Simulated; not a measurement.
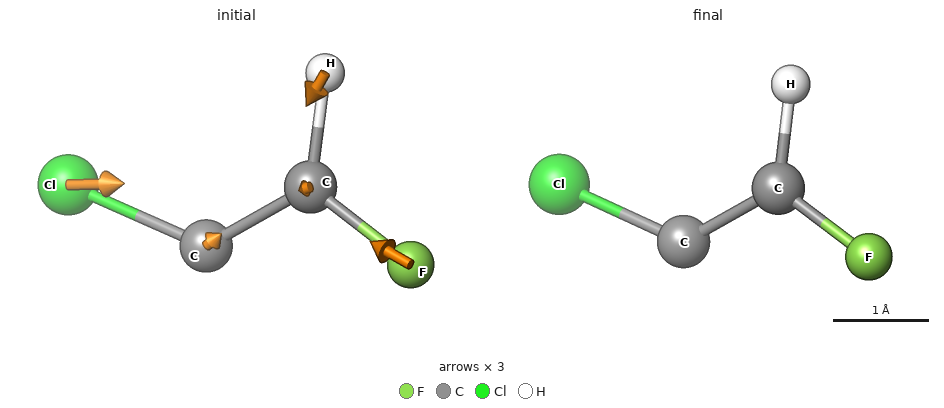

The structure of C2HClF (multiplicity 2) before (left) and after (right) a relaxation, at one scale. The orange arrows give the displacements, magnified 3 times.

Style: ball-and-stick. Shown at a tilt.



Method: UKS PBE-D4/def2-SVP.

Input file:
```yaml
crystal:
  periodic: [false, false, false]
  atoms:
    - {symbol: F, position_ang: [0.795040, -1.628804, -0.831410]}
    - {symbol: C, position_ang: [0.454357, -0.329183, -0.176810]}
    - {symbol: C, position_ang: [-0.935536, 0.073016, 0.064193]}
    - {symbol: Cl, position_ang: [-1.744573, 1.551548, 0.821488]}
    - {symbol: H, position_ang: [1.430711, 0.333422, 0.122539]}
basis:
  gaussian: {orbitals: def2-SVP}
magnetization: {spin_polarized: true, initial_magnetization: 1}
hamiltonian: {xc: pbe, dispersion: d4}
relax: {f_tol: 0.03, max_steps: 250}
```

Run as
```bash
dft run in.yaml --threads 2 --pin off --events-out ev --progress --plain --max-ram 4352MiB
```

Q: What changed between the two?

A: The atom that moves furthest after the best rigid fit is Cl4 (0.24 Å). By element the largest moves are Cl 0.24 Å, F 0.19 Å, H 0.15 Å, C 0.08 Å. Some distances before and after: C3–Cl4 1.848 → 1.672 Å, F1–C2 1.495 → 1.342 Å, C2–C3 1.467 → 1.332 Å, C2–H5 1.217 → 1.107 Å. After 5 geometry steps the energy has fallen by 31.3 kcal/mol. The largest force component goes from 3.7 to 0.011 eV/Å.

A run of the calculation behind this (5 atoms in its input) took 14 s on 2 threads of Intel Xeon Platinum 8259CL. The host was shared, and the program was a development build.
